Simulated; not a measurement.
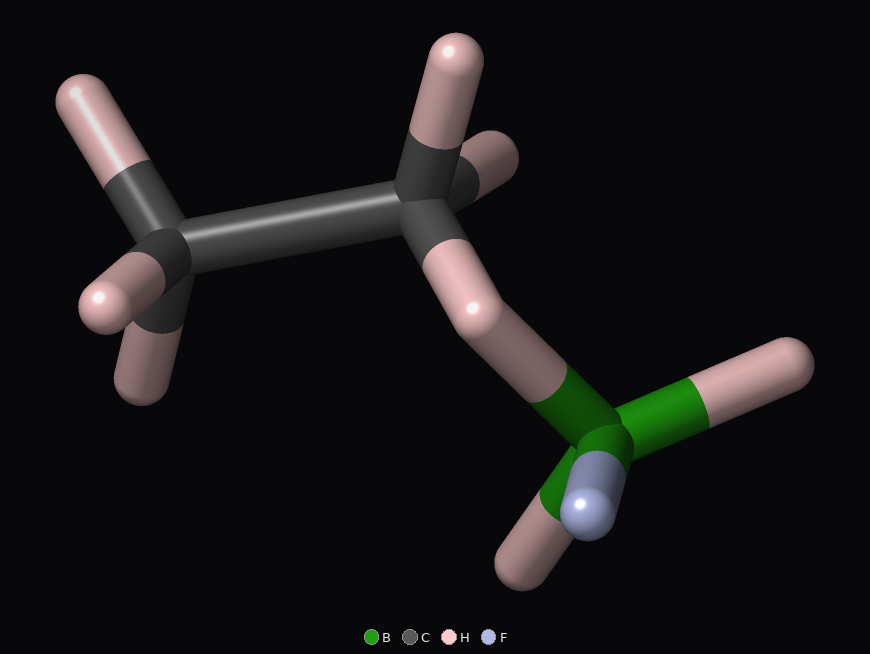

The picture shows the input geometry.

Input:

```yaml
crystal:
  periodic: [false, false, false]
  atoms:
    - {symbol: B, position_ang: [0.103117, 0.661334, 1.325970]}
    - {symbol: C, position_ang: [0.229126, -0.571124, -0.043232]}
    - {symbol: C, position_ang: [-0.458900, -0.245318, -1.353086]}
    - {symbol: H, position_ang: [-1.019805, 1.103369, 1.193873]}
    - {symbol: H, position_ang: [0.348755, 0.046642, 2.339839]}
    - {symbol: H, position_ang: [0.822976, 0.307906, 0.235583]}
    - {symbol: F, position_ang: [1.157153, 1.560752, 0.917680]}
    - {symbol: H, position_ang: [1.124217, -1.184385, -0.147681]}
    - {symbol: H, position_ang: [-0.417742, -1.210966, 0.595067]}
    - {symbol: H, position_ang: [-1.426360, 0.232102, -1.185482]}
    - {symbol: H, position_ang: [0.155298, 0.443645, -1.929815]}
    - {symbol: H, position_ang: [-0.618038, -1.144056, -1.948713]}
basis:
  gaussian: {orbitals: def2-TZVP}
hamiltonian: {xc: pbe0, dispersion: d4}
relax: {f_tol: 0.005, max_steps: 200}
```

Output (its end):

```
mean field -5594.43503509 eV, -205.5916954952 hartree, gradient 1.9e-5 eV, S^2 0.000000; 1 other end points of the search recorded, 0 dependent functions left out
the calculation of the forces begins
reference -5594.43506982 eV, -205.5916967717 hartree; 17, 17 occupied and 155, 155 virtual orbitals, 1037 factors
Total energy: -5594.55432752 eV, -205.5960794112 hartree
Atom 0 at    -0.102651     1.128190     2.002350 Å, force    -0.000388    -0.001089     0.000915 eV/Å
Atom 1 at     0.344317    -0.953774    -0.395424 Å, force    -0.003781     0.000700    -0.001999 eV/Å
Atom 2 at    -0.247696    -0.211584    -1.580251 Å, force     0.003174    -0.001022     0.004131 eV/Å
Atom 3 at    -1.220626     0.738550     2.184080 Å, force     0.003907     0.001820    -0.001096 eV/Å
Atom 4 at     0.860340     0.702093     2.572029 Å, force    -0.003068     0.002481    -0.002608 eV/Å
Atom 5 at     1.252266    -0.466169    -0.031106 Å, force    -0.000206    -0.000208     0.001360 eV/Å
Atom 6 at     0.073707     2.110603     1.141030 Å, force    -0.000496    -0.003136     0.002659 eV/Å
Atom 7 at     0.611673    -1.981035    -0.654512 Å, force    -0.000427     0.000869    -0.001228 eV/Å
Atom 8 at    -0.367882    -1.013761     0.434184 Å, force     0.002475     0.000786    -0.000552 eV/Å
Atom 9 at    -0.507491     0.816262    -1.317359 Å, force     0.000182    -0.001349    -0.000983 eV/Å
Atom 10 at     0.458652    -0.168800    -2.412473 Å, force    -0.000864     0.000299     0.000088 eV/Å
Atom 11 at    -1.154810    -0.700675    -1.942544 Å, force    -0.000508    -0.000150    -0.000687 eV/Å
Dipole moment:    -0.013165    -0.136311     0.052697 e Å
```

Timing: the PBE0-D4/def2-TZVP run behind this (12 atoms in its input) took 3.4 min on 4 threads (processor not recorded). The program was a development build.
